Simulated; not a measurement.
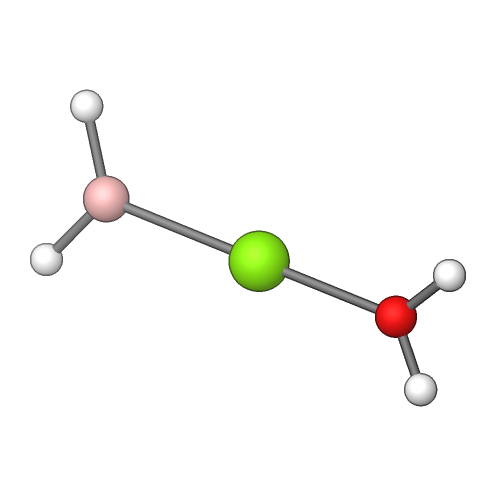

Colours: boron pink, magnesium green, oxygen red, hydrogen white.

Charge +1, singlet. The computed structure is the end point of a PBE0-D4/def2-TZVP optimisation. No frequency run is at hand to confirm it as a minimum.

### Count the atoms of each element.

BH4MgO(+), 7 atoms: 1 boron, 4 hydrogen, 1 magnesium and 1 oxygen.

### How many bonds of each kind are drawn?

2 B–H, 2 O–H, 1 B–Mg, 1 Mg–O. Sticks follow a distance rule.

Time and hardware: the PBE0-D4/def2-TZVP run behind this (7 atoms in its input) needed 14 s (wall time) on 2 threads of Arm Neoverse V1. The host was shared, so the time is rough. The program was a development build.
